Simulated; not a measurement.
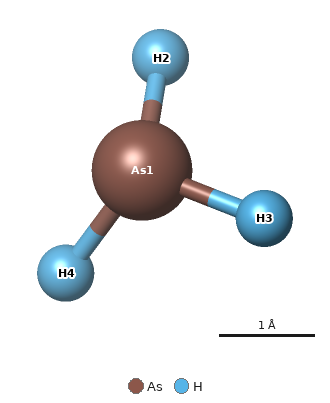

Figure 1. The structure as given in the input (ball-and-stick view, seen at a tilt; atoms are numbered from 1 in the order of the input). Bond lengths as drawn: As–H 1.50 Å.

## AsH$_{3}$ (charge +1): single-point calculation

AsH$_{3}$, charge +1, multiplicity 2, computed with UKS PBE-D4/def2-TZVPP.

The geometry comes from this level: PBE0-D4/def2-TZVPP.

### Output
```
Engine: dft, x86_64-unknown-linux-gnu
Functional definition: PBE
  parameter kappa = 0.804
  parameter beta = 0.06672455060314922
  exchange = pbe_x(kappa = kappa, mu = beta*pi^2/3)
  correlation = pbe_c(beta = beta)
550 factors; their error is unknown
mean field evaluation 1: about -60870.0290 eV, gradient 1.1e1 eV
mean field evaluation 2: about -60870.6053 eV, gradient 6.1e0 eV
mean field evaluation 4: about -60870.8251 eV, gradient 3.3e-1 eV
mean field evaluation 8: about -60870.8215 eV, gradient 1.2e-2 eV
mean field -60870.82151461 eV, -2236.9614309374 hartree, gradient 1.1e-5 eV, S^2 0.752112; 0 other end points of the search recorded, 0 dependent functions left out
reference -60870.82154207 eV, -2236.9614319465 hartree; 18, 17 occupied and 72, 73 virtual orbitals, 550 factors
Total energy: -60870.84121182 eV, -2236.9621547962 hartree
```

This output came from the following input.

### The input
```yaml
crystal:
  periodic: [false, false, false]
  atoms:
    - { symbol: As, position_ang: [-0.00243245, 0.00338463, -0.30989706] }
    - { symbol: H, position_ang: [-0.85843635, -1.14944733, -0.73233541] }
    - { symbol: H, position_ang: [-0.58154763, 1.32511071, -0.70723807] }
    - { symbol: H, position_ang: [1.42308642, -0.15177801, -0.73888948] }
magnetization:
  spin_polarized: true
  initial_magnetization: 1
total_charge: 1
basis:
  gaussian: { orbitals: def2-TZVPP }
hamiltonian:
  xc: pbe
  dispersion: d4
```

Run as:
```bash
dft run input.yaml --threads 2 --pin off --max-ram 5120MiB --backend cpu --events-out ev --progress --plain --runs-dir out
```

### Results in brief

- outcome: converged
- total energy: −60870.8412 eV
- mean-field energy: −60870.8215 eV
- ⟨S²⟩: 0.752
- SCF solution under orbital rotations: stable
- hardware: 2 threads of Intel Xeon @ 2.70GHz, 189 GiB of memory available, shared host
- wall time: 0.9 s (CPU time 1.6 s)
- peak memory: 0.14 GiB
